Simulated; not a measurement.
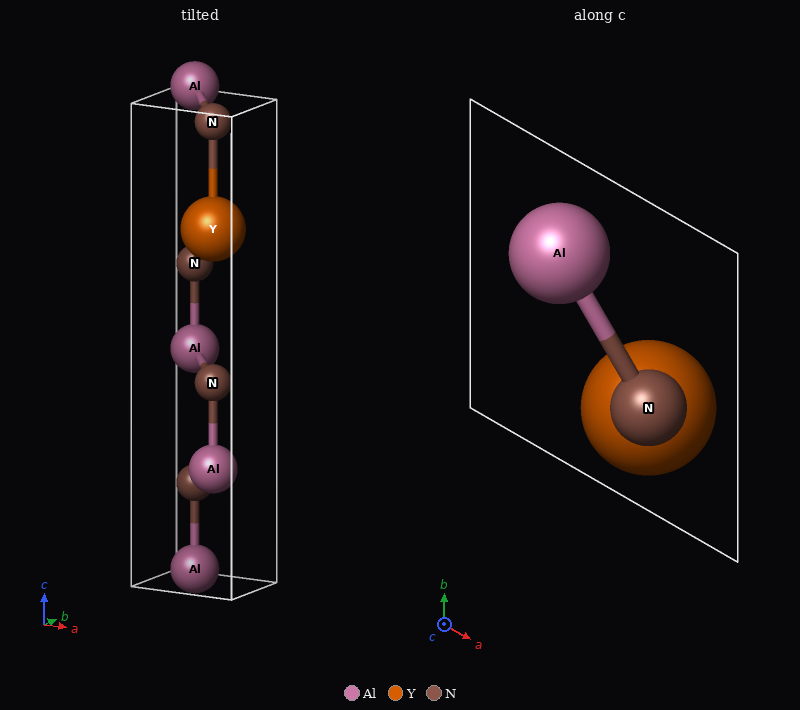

Crystal structure, ball-and-stick style, seen slightly off an axis and along the c axis. One conventional unit cell is framed, with atoms on its boundary repeated.

YAl$_{3}$N$_{4}$, space group P3m1 (No. 156), a = 3.250 Å, b = 3.250 Å, c = 10.619 Å, α = 90.00°, β = 90.00°, γ = 120.00°. The cell started as a structure type filled with these elements by a generator (whether the compound takes this form wasn't checked). Earlier steps of the study, as a rule a relaxation of our own, may have changed the cell and positions, so they can lie some per cent off the listed ones. It was run through an electronic-structure code as a DFT input.

This one geometry was computed with an electronic-structure code (DFT, plane waves, PAW) at five levels of theory: r2SCAN, PBE, HSE06, PBE0 and PBE with spin-orbit coupling. It was relaxed beforehand with r2SCAN.

**Which level gives the highest pressure at this volume, and what does that say about its equilibrium volume?**

Highest: PBE (3.3 GPa) and PBE with spin-orbit coupling (3.3 GPa), which points to the largest equilibrium volume. Lowest, with the smallest volume: HSE06 (-0.7 GPa) and PBE0 (-0.7 GPa). Levels within 0.5 GPa of each other can't be told apart.

**How does the band gap change with the level of theory?**

PBE with spin-orbit coupling: a gap of 2.38 eV, indirect; PBE: a gap of 2.38 eV, indirect; r2SCAN: a gap of 2.82 eV, indirect; HSE06: a gap of 3.45 eV, indirect; PBE0: a gap of 4.15 eV, indirect.

**Collect the results in a table.**

| level | cutoff (eV) | k-mesh of the run's cell | gap (eV) | pressure (GPa) |
| --- | --- | --- | --- | --- |
| r2SCAN | 500 | 12×12×4 | 2.82 | 0.0 |
| PBE | 420 | 12×12×4 | 2.38 | 3.3 |
| HSE06 | 420 | 6×6×2 | 3.45 | -0.7 |
| PBE0 | 420 | 6×6×2 | 4.15 | -0.7 |
| PBE with spin-orbit coupling | 420 | 12×12×4 | 2.38 | 3.3 |

Gaps are taken on the k-mesh, the band path or extra points of each run.

Cost: 5 timed runs behind this (inputs of 8 atoms) took 4.7 to 42 s of wall time each (median 20 s), on 4 threads of Intel Xeon Platinum 8488C (Sapphire Rapids). Of these: PBE band structure, 4.7 s; r2SCAN single point, 7.4 s; HSE06 single point, 40 s; PBE0 single point, 42 s. Launch command: `dft run input.yaml --threads 4 --pin off --max-ram 6451MiB --backend cpu --events-out ev --progress --plain --runs-dir out`. Each time covers all that its run computed. The hosts were shared, so the times are rough. The program was a development build.
